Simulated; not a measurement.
**Band-structure calculation, with input and output: SnSe**

The run: band-structure calculation of SnSe (slab, 4 atoms in the cell). Method and program: DFT PBE+D3(BJ), scalar-relativistic, plane waves, PAW, no spin polarisation.

It belongs to a series of runs on one base structure; here: field of +0.10 V/A along the normal, atoms held. Figures and captions count atoms from 1; the log counts them from 0 in places.

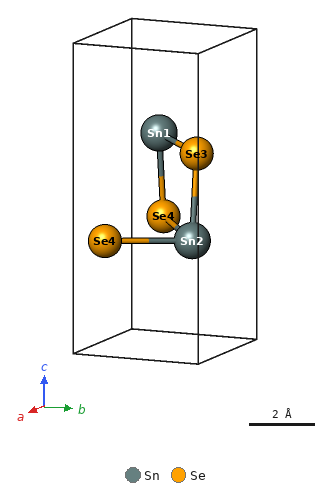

Fig. 1: The input geometry (ball-and-stick view of the cell of the calculation, with the vacuum cut short, seen slightly off an axis; atoms are numbered from 1 in the order of the input). An atom can appear more than once, as a periodic image.

### Input
```yaml
crystal:
  lattice:
    - [4.5066411276, 0.0, 0.0]
    - [0.0, 4.2645101364, 0.0]
    - [0.0, 0.0, 30.0]
  atoms:
    - { symbol: Sn, position: [0.0679570972, 0.25, 0.5476783159] }
    - { symbol: Sn, position: [0.5679570972, 0.75, 0.4523216841] }
    - { symbol: Se, position: [0.4920429028, 0.75, 0.5424829733] }
    - { symbol: Se, position: [-0.0079570972, 0.25, 0.4575170267] }
  periodic: [true, true, false]
basis:
  ecutwfc: 420
kpoints:
  mp_grid: { grid: [6, 8, 1] }
  band_path:
    path:
      - [0, 0, 0]
      - [0.5, 0, 0]
      - [0.5, 0.5, 0]
      - [0, 0.5, 0]
      - [0, 0, 0]
      - [0.5, 0.5, 0]
    npoints: 8
hamiltonian:
  xc: pbe
  dispersion: d3bj
scf:
  occupations: { method: gaussian, width: 0.02 }
output:
  forces: true
  stress: true
  eigenvalues: true
  write_density: true
  write_potential: true
  elf: true
  volumetric_format: npy
efield:
  axis: 3
  amplitude: 0.1
```

Launch command:
```bash
dft run input.yaml --threads 2 --pin off --max-ram 5120MiB --backend cpu --events-out ev --progress --plain --runs-dir out
```

### What the program printed
```
Engine: dft, aarch64-unknown-linux-gnu
Pseudopotentials: kind: paw
Pseudopotential: Sn, paw, valence charge 14, recommended cutoff 420 eV (normal), Sn.paw
Pseudopotential: Se, paw, valence charge 16, recommended cutoff 420 eV (normal), Se.paw
Functional definition: PBE
  parameter kappa = 0.804
  parameter beta = 0.06672455060314922
  exchange = pbe_x(kappa = kappa, mu = beta*pi^2/3)
  correlation = pbe_c(beta = beta)
Crystal: 4 atoms, lattice volume = 576.559 Å³
Basis set: ecut = 420 eV, 11285 PW (Γ), exchange–correlation on 64×60×432 points (8 copies of the dense FFT grid, shifted against one another)
Bands: 36, of which v1, the nominal top of the filled ones, is band 30 counted from 1 (29 counted from 0)
Symmetry: 2 space group operations
k-points: 20 of 48 (time reversal used)
Non-local potential: Sn, projectors of the file, l = 0: 2, l = 1: 2, l = 2: 2, l = 3: 2
Non-local potential: Se, projectors of the file, l = 0: 2, l = 1: 2, l = 2: 3, l = 3: 1
PAW form: soft (Blöchl's): semilocal exchange-correlation on the pseudo side does not see the compensation charge
PAW one-centre angular grid: Sn, 590 points (default); XC on 64 Gauss nodes
PAW one-centre angular grid: Se, 590 points (default); XC on 64 Gauss nodes
Initial density: superposition of atomic densities (neutral atoms: chi_scale 0, normalization atom, screened)
Initial wavefunctions: pseudopotential atomic-orbital guess
Functional: x = pbe(κ = 0.804, μ = 0.2195149727645171), c = pbe(β = 0.06672455060314922)
SCF iter   1: F=—  HF=-22989.640244 eV  |F-HF|=—  |Δ(HF+E_count)|=         —  Δρ=1.25e-2  dr2=1.97e0  ethr=3.10e-3  p=0.059 e·Å  V_vac-E_F(+/−)=5.63/4.56 eV  ⟨swp⟩=14.2  Hψ=4153  notcnv=0
efield: sawtooth ramp at fractional position 0.7833 (placed from the atoms, in the widest stretch of the axis that holds none; the zero of the levels goes with the place), width 0.4333; the density the first Hamiltonian is built on has a dipole p = 0.059 e·Å; `efield.dipole_correction` is off, so that where the cell repeats along the axis the dipole's images put a field D = 1.86e-2 V/Å through it; the planar-averaged density in the ramp window peaks in size at 1.7e-6 e/Å³
preconditioner: auto → Resta (q_TF=auto, 1.871 Å⁻¹)  ε∞=1.6  [insulator: Δε(μ)=1.722 eV  Ē_g=8.600 eV  σ=0.020 eV  W_gap=1.00  n_scr=60 (ndim 8)  ℏωp=6.9 eV  f_vac=0.755  D(μ)=0.00/eV (n_scr^D=0)  ε∞_Penn≈1.6  vacuum switching on, ρ_ref=5.4e-3 e/Å³]
SCF iter   2: F=—  HF=-22989.124130 eV  |F-HF|=—  |Δ(HF+E_count)|=   5.16e-1  Δρ=5.28e-3  dr2=1.37e-1  ethr=3.10e-3  p=0.057 e·Å  V_vac-E_F(+/−)=4.83/3.74 eV  ⟨swp⟩=3.5  Hψ=1289  notcnv=0  defer=36
SCF iter   3: F=—  HF=-22989.101497 eV  |F-HF|=—  |Δ(HF+E_count)|=   2.26e-2  Δρ=2.49e-3  dr2=3.99e-2  ethr=2.28e-4  p=0.061 e·Å  V_vac-E_F(+/−)=4.77/3.71 eV  ⟨swp⟩=3.0  Hψ=1568  notcnv=0  defer=36
SCF iter   4: F=—  HF=-22989.104360 eV  |F-HF|=—  |Δ(HF+E_count)|=   2.86e-3  Δρ=1.26e-3  dr2=2.28e-2  ethr=6.64e-5  p=0.046 e·Å  V_vac-E_F(+/−)=4.63/3.43 eV  ⟨swp⟩=3.3  Hψ=1094  notcnv=0  defer=36
SCF iter   5: F=—  HF=-22989.103240 eV  |F-HF|=—  |Δ(HF+E_count)|=   1.12e-3  Δρ=5.29e-4  dr2=1.15e-2  ethr=3.80e-5  p=0.069 e·Å  V_vac-E_F(+/−)=4.45/3.47 eV  ⟨swp⟩=4.0  Hψ=1031  notcnv=0  defer=36
SCF iter   6: F=—  HF=-22989.102147 eV  |F-HF|=—  |Δ(HF+E_count)|=   1.09e-3  Δρ=1.89e-4  dr2=5.54e-4  ethr=1.92e-5  p=0.060 e·Å  V_vac-E_F(+/−)=4.48/3.42 eV  ⟨swp⟩=2.7  Hψ=930  notcnv=0  defer=36
SCF iter   7: F=—  HF=-22989.102131 eV  |F-HF|=—  |Δ(HF+E_count)|=   1.53e-5  Δρ=6.85e-5  dr2=5.40e-5  ethr=9.23e-7  p=0.059 e·Å  V_vac-E_F(+/−)=4.48/3.40 eV  ⟨swp⟩=3.1  Hψ=1632  notcnv=0  defer=36
SCF iter   8: F=—  HF=-22989.102210 eV  |F-HF|=—  |Δ(HF+E_count)|=   7.87e-5  Δρ=2.05e-5  dr2=3.47e-6  ethr=9.00e-8  p=0.058 e·Å  V_vac-E_F(+/−)=4.48/3.40 eV  ⟨swp⟩=2.9  Hψ=1118  notcnv=0  defer=36
SCF iter   9: F=—  HF=-22989.102210 eV  |F-HF|=—  |Δ(HF+E_count)|=   2.00e-8  Δρ=7.71e-6  dr2=5.63e-7  ethr=5.78e-9  p=0.058 e·Å  V_vac-E_F(+/−)=4.48/3.40 eV  ⟨swp⟩=2.5  Hψ=1130  notcnv=0  defer=36
SCF iter  10: F=-22989.102210 eV  HF=-22989.102210 eV  |F-HF|=1.09e-9  |Δ(HF+E_count)|=   7.31e-8  Δρ=1.23e-6  dr2=1.09e-8  ethr=1.67e-10  p=0.058 e·Å  V_vac-E_F(+/−)=4.48/3.40 eV  ⟨swp⟩=25.7  Hψ=7232  notcnv=0
SCF 1 converged in 10 iterations: F = -22989.102210 eV  dr2 = 1.09e-8
  greatest PAW one-centre occupation: 1.000 electrons in one spin orbital (limit 2), on the Se atom at site 2 (counted from 0), in its partial waves of l = 2
```

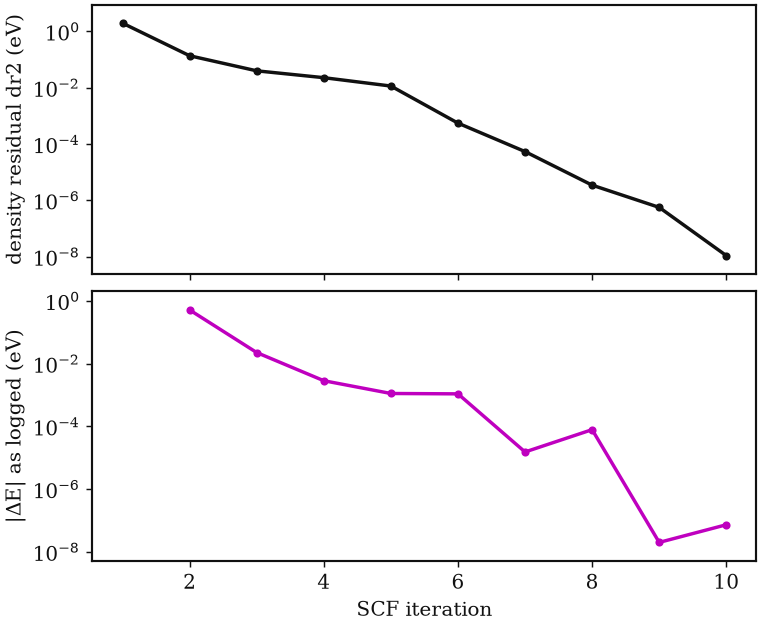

Fig. 2: Convergence of the self-consistent field: density residual dr2 and size of the energy change against the SCF iteration. The residual falls at every step.

```
NSCF: frozen V_eff on 41 k-points
efield: sawtooth ramp at fractional position 0.7833 (kept from the solve that this one continues, or follows in the run), width 0.4333; the density the first Hamiltonian is built on has a dipole p = 0.058 e·Å; `efield.dipole_correction` is off, so that where the cell repeats along the axis the dipole's images put a field D = 1.83e-2 V/Å through it; the planar-averaged density in the ramp window peaks in size at 1.4e-6 e/Å³
SCF converged after 10 iterations
Free energy (F): -22989.102210 eV
Harris-Foulkes:  -22989.102210 eV  (|F-HF|=1.09e-9)
Internal energy: -22989.102210 eV  (E = F + TS)
E sigma→0 (E₀):  -22989.102210 eV
Fermi energy:    -3.971754 eV
Dipole field:    D = 0.018283 V/Å  (p = 0.058255 e·Å, saw-weighted)
Work function:   not extracted (applied field tilts the vacuum); planar V_es + V_field profile in the machine report
Levels:          The Fermi level and band energies are counted from a zero that moves with the ramp; work functions are not
--- Per-component energies (eV) ---
  E_band       = -1734.144576
  E_kinetic    = 605.682524
  E_local      = -106143.868026  (includes V_loc(G=0)·N_el)
  E_nonlocal   = -1257.178622
  E_hartree    = 52855.749242
  E_xc         = -973.680730
  E_vxc        = -387.641412  (∫ρ·V_xc dr)
  E_paw        = -12089.036056  (= ΣΔE_a)
  E_vpaw       = -262.630478  (= ΣTr[D̂ρ^β])
  E_aug_tail   = -0.001172  (compensation charges beyond the density's cutoff)
  E_efield     = -0.005826  (sawtooth field / dipole correction)
  E_vefield    = -0.005826  (∫n·V_field dr)
  E_ewald      = 44014.183287
  E_disp       = -0.946831  (pairwise vdW)
  E_smearing   = -0.000000  (= −TS)
  E_closure    = -0.000000  (closes the sum)
  Σ components = -22989.102210   (vs F -22989.102210, Δ=0.00e0)
--- Forces (eV/Å), atoms counted from 1 ---
  atom   1  Sn    -0.00146644     0.00000000     0.02184951
  atom   2  Sn     0.00094449     0.00000000     0.02534938
  atom   3  Se     0.00487000     0.00000000    -0.02556963
  atom   4  Se    -0.00434306     0.00000000    -0.02163807
  max |Σ_I F_I| component: 8.81e-6 eV/Å
--- 2D stress c σ (N/m, compression-positive) ---
       -0.010423       0.000000       0.000000
        0.000000       0.001069       0.000000
        0.000000       0.000000       0.000000
  P = ½ c Tr σ = -0.0047 N/m
--- Band table (eV; the first three rows and the last of 20) ---
  k-point 0: bands = ["-51.6030", "-51.6021", "-51.5957", "-51.5950", "-51.5814", "-51.5770", "-51.5752", "-51.5704", "-51.5699", "-51.5638", "-25.6658", "-25.6588", "-25.6512", "-25.6447", "-25.6410", "-25.6187", "-25.6147", "-25.6089", "-25.6001", "-25.5940", "-17.6700", "-16.6330", "-10.8002", "-9.5041", "-7.9195", "-7.4285", "-7.3031", "-6.1223", "-6.1155", "-4.8220", "-2.9554", "-1.3215", "-0.8901", "-0.6483", "-0.3436", "-0.0627"]
  k-point 1: bands = ["-51.6030", "-51.6021", "-51.5957", "-51.5950", "-51.5814", "-51.5770", "-51.5752", "-51.5704", "-51.5699", "-51.5638", "-25.6643", "-25.6598", "-25.6501", "-25.6458", "-25.6397", "-25.6192", "-25.6148", "-25.6082", "-25.6009", "-25.5938", "-17.6001", "-16.6199", "-10.9650", "-9.7752", "-7.8514", "-7.3818", "-7.1613", "-6.1487", "-5.8172", "-4.8914", "-2.8746", "-1.2729", "-1.0516", "-0.9959", "-0.5078", "0.0707"]
  k-point 2: bands = ["-51.6030", "-51.6021", "-51.5957", "-51.5949", "-51.5814", "-51.5770", "-51.5752", "-51.5704", "-51.5699", "-51.5637", "-25.6642", "-25.6589", "-25.6506", "-25.6445", "-25.6369", "-25.6205", "-25.6151", "-25.6064", "-25.6030", "-25.5934", "-17.4044", "-16.6086", "-11.3114", "-10.3963", "-7.6106", "-7.1712", "-6.8272", "-6.0463", "-5.3084", "-5.1156", "-2.6046", "-2.4112", "-1.6963", "-1.1756", "-0.5998", "-0.3238"]
  k-point 19: bands = ["-51.6031", "-51.6020", "-51.5957", "-51.5949", "-51.5814", "-51.5770", "-51.5751", "-51.5704", "-51.5699", "-51.5637", "-25.6763", "-25.6643", "-25.6493", "-25.6378", "-25.6283", "-25.6224", "-25.6115", "-25.6085", "-25.6003", "-25.5929", "-16.6630", "-16.6527", "-10.7707", "-10.7590", "-8.7029", "-8.7022", "-7.5961", "-7.5952", "-6.0107", "-6.0091", "-1.2468", "-1.2193", "0.1285", "0.1388", "0.5254", "0.5375"]
```

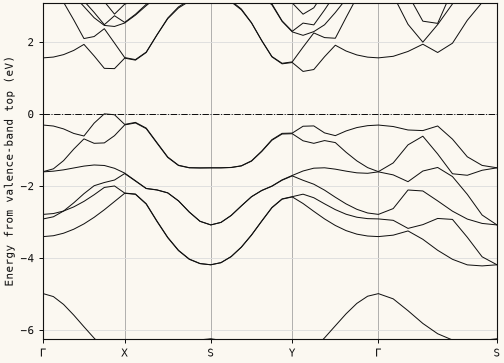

Fig. 3: Band structure along Γ–X–S–Y–Γ–S, with energies from the valence-band top. There is a gap of 1.18 eV on this path, indirect, from between Γ and X to between Y and Γ.

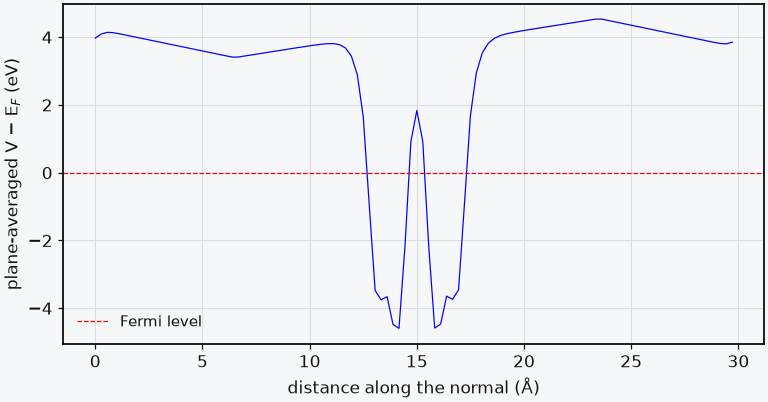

Fig. 4: Plane average of the electrostatic potential energy of an electron across the cell, from the Fermi level.

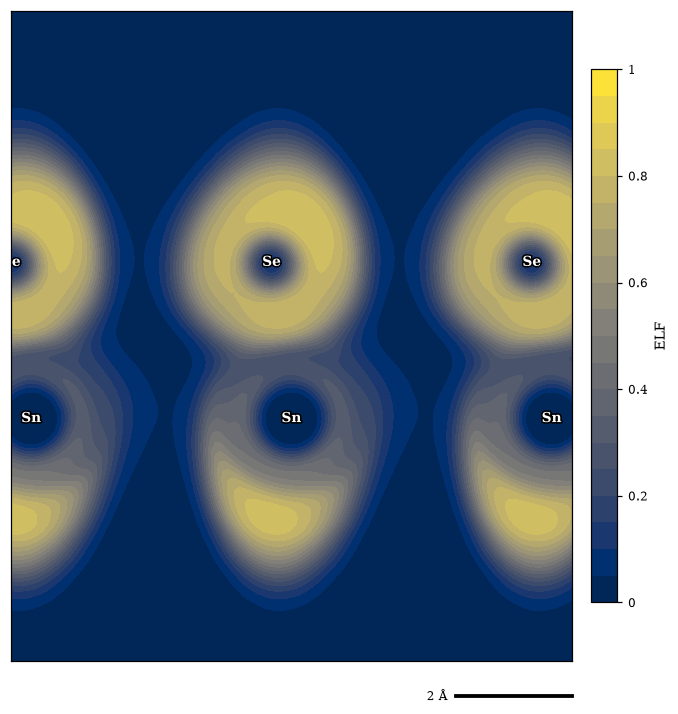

Fig. 5: Electron localisation function on the (010) plane of the calculation cell, a cut from vacuum to vacuum. The section cuts through Sn and Se sites. Sn–Se (2.73 Å): the ELF is about 0.55 at the midpoint. Core electrons are frozen (PAW), so the fields are smoothed inside the atomic spheres.

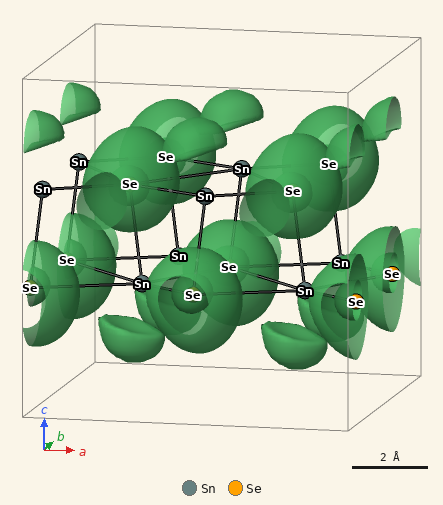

Fig. 6: Isosurface of the electron localisation function at 0.65 (green), seen slightly off an axis. Core shells and regions of very low density are left out. Sticks mark near contacts. Along the contacts the grid gives the following. Sn–Se (2.73 Å): the ELF is about 0.55 at the midpoint. Sn–Se (2.87 Å): the ELF peaks at about 0.80 in the valence shell of Se, 0.9 Å from its nucleus, and drops to about 0.25 between the two atoms.

### Results in brief

| quantity | value |
| --- | --- |
| outcome | converged |
| electrons treated | 60 |
| free energy | −22989.1022 eV |
| Fermi energy | −3.972 eV |
| gap on the k-point mesh | 1.38 eV |
| gap on the band path | 1.18 eV |
| largest force (length of the vector) | 0.026 eV/Å |
| hardware | 2 threads of Arm Neoverse V1, 24 GiB of memory available, shared host |
| wall time | 47 s (CPU time 94 s) |
| peak memory | 1 GiB |
